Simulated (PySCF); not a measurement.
## NMR shielding calculation, with input and output: C7H9GeNO2

C7H9GeNO2, computed with GIAO PBE0/6-31G* NMR shielding, non-relativistic, gas phase (PySCF 2.14.0).

The geometry comes from this level: GFN2-xTB. Figures and captions count atoms from 1; the log counts them from 0 in places.

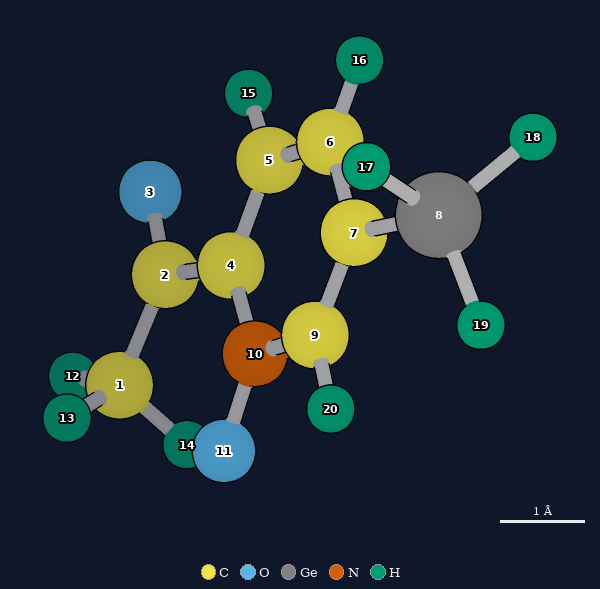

Fig. 1: The input geometry (ball-and-stick view, seen at an oblique angle; atoms are numbered from 1 in the order of the input). Sticks mark near contacts.

The input:
```
{"job": {"xc": "PBE0", "basis": "6-31G*", "kind": "nmr", "pop": false}, "charge": 0, "multiplicity": 1}
C     -3.326091    -0.751877    -0.712723
C     -2.519578    -0.034407     0.320031
O     -3.028052     0.485227     1.291303
C     -1.036805     0.043141     0.157524
C     -0.323885     0.689604     1.165349
C      1.044855     0.812308     1.120928
C      1.725050     0.270920     0.028930
Ge     3.674737     0.375493    -0.114427
C      0.986746    -0.353796    -0.944570
N     -0.364845    -0.481553    -0.908965
O     -0.935373    -1.072669    -1.856012
H     -4.374329    -0.730286    -0.424611
H     -2.981151    -1.779063    -0.814507
H     -3.191705    -0.282688    -1.685666
H     -0.904071     1.089436     1.984213
H      1.587685     1.315245     1.907422
H      4.305245    -0.631994     0.787401
H      4.124769     1.731186     0.312913
H      4.088244     0.109212    -1.520167
H      1.443404    -0.792760    -1.821366
```

The first line tells a small driver script what to run in PySCF; the rest is the geometry in Å.

Run on 1 CPU thread, shared host.

Launched with:
```bash
OMP_NUM_THREADS=1 python <driver script> task.json out
```

Output:
```
coarse grid: 81408 points
cycle   1  E = -2552.9065893191  dE =  1.667e+00  |g| = 1.212e+00  |ddm| = 4.842e+00
cycle   2  E = -2551.7180884425  dE =  1.189e+00  |g| = 2.706e+00  |ddm| = 4.086e+00
cycle   3  E = -2553.1568750868  dE = -1.439e+00  |g| = 3.851e-01  |ddm| = 3.274e+00
cycle   4  E = -2553.1791038147  dE = -2.223e-02  |g| = 2.301e-01  |ddm| = 6.212e-01
cycle   5  E = -2553.1898549076  dE = -1.075e-02  |g| = 9.680e-02  |ddm| = 3.246e-01
cycle   6  E = -2553.1919768776  dE = -2.122e-03  |g| = 1.427e-02  |ddm| = 1.126e-01
cycle   7  E = -2553.1920064765  dE = -2.960e-05  |g| = 7.071e-03  |ddm| = 1.542e-02
cycle   8  E = -2553.1920169560  dE = -1.048e-05  |g| = 1.493e-03  |ddm| = 7.572e-03
cycle   9  E = -2553.1920173908  dE = -4.349e-07  |g| = 5.023e-04  |ddm| = 1.839e-03
final grid: 173256 points
cycle  10  E = -2553.1919922369  dE =  6.447e-08  |g| = 8.434e-04  |ddm| = 2.831e-03
cycle  11  E = -2553.1919918303  dE =  4.067e-07  |g| = 1.549e-03  |ddm| = 2.420e-03
cycle  12  E = -2553.1919924111  dE = -5.808e-07  |g| = 1.291e-04  |ddm| = 1.619e-03
cycle  13  E = -2553.1919924145  dE = -3.484e-09  |g| = 2.897e-05  |ddm| = 1.408e-04
cycle  14  E = -2553.1919924147  dE = -1.664e-10  |g| = 1.059e-05  |ddm| = 3.664e-05
```

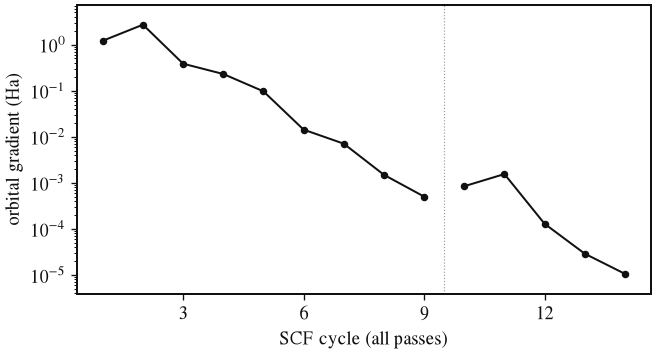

Fig. 2: Convergence of the self-consistent field: orbital gradient against the SCF cycle. The dotted line marks the change from a coarse to the final integration grid. The first 9 cycles use a coarse grid, the final grid takes over at cycle 10, and the field converges after 14 cycles in all.

```
converged SCF energy = -2553.1919924147

GIAO shielding tensors (ppm)
atom      isotropic    diamagn.    paramagn.     s11        s22        s33       span
  0 C      161.294     252.024     -90.730    145.870    150.394    187.619     41.749
  1 C       13.115     240.976    -227.861    -76.456      1.492    114.309    190.765
  2 O     -237.174     399.547    -636.721   -764.700   -308.474    361.653   1126.354
  3 C       57.889     255.370    -197.481      3.317     25.171    145.179    141.862
  4 C       71.287     262.624    -191.337    -25.386     51.938    187.308    212.693
  5 C       74.608     260.777    -186.169    -18.694     60.598    181.920    200.614
  6 C       65.804     249.942    -184.137    -20.978     33.871    184.520    205.498
  7 Ge    1698.932    2759.484   -1060.552   1606.115   1694.326   1796.354    190.238
  8 C       56.161     257.316    -201.155    -16.924     60.686    124.719    141.643
  9 N      -32.384     320.233    -352.617   -135.678   -119.294    157.818    293.496
 10 O     -104.356     401.977    -506.333   -453.781    -90.314    231.026    684.807
 11 H       30.172      27.574       2.598     26.225     29.385     34.905      8.680
 12 H       29.437      30.194      -0.756     25.570     30.535     32.207      6.637
 13 H       29.401      29.999      -0.597     25.468     30.422     32.313      6.845
 14 H       24.143      31.929      -7.786     19.597     24.203     28.628      9.031
 15 H       25.309      31.063      -5.754     21.034     24.420     30.472      9.438
 16 H       28.002      28.955      -0.953     21.625     22.726     39.656     18.032
 17 H       28.043      28.860      -0.817     20.987     23.442     39.700     18.712
 18 H       28.142      29.106      -0.964     20.800     23.819     39.808     19.008
 19 H       24.267      31.925      -7.658     19.267     23.267     30.266     10.999
```

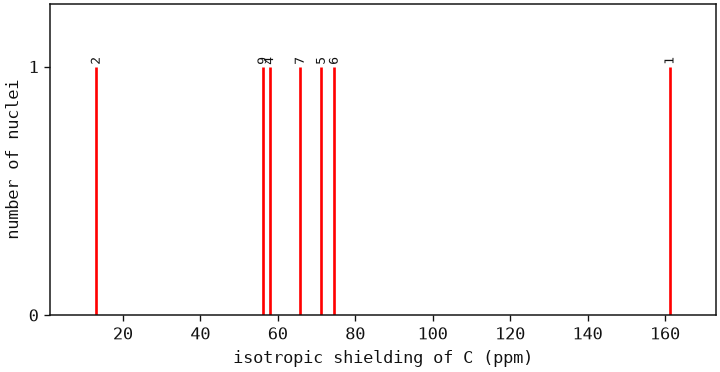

Fig. 3: Isotropic shieldings of the carbon nuclei in this fixed geometry, labelled by atom number; shielding grows to the right, so chemical shift grows to the left. The least shielded is C2 (13.1 ppm), the most shielded C1 (161.3 ppm).

Summary:

- outcome: converged
- total energy: −2553.191992 hartree
- HOMO: −6.57 eV
- LUMO: −1.95 eV
- dipole moment: 3.60 D
- isotropic shielding, C: 13.1 to 161.3 ppm
- isotropic shielding, O: −237.2 to −104.4 ppm
- isotropic shielding, Ge: 1698.9 ppm
- isotropic shielding, N: −32.4 ppm
- isotropic shielding, H: 24.1 to 30.2 ppm
- wall time: 41 s
- peak memory: 1 GiB

Remarks:

Spin–orbit coupling is left out, which matters for the heavy atoms.

Hardware used: one thread of Arm Neoverse V1. The machine was shared with other jobs.
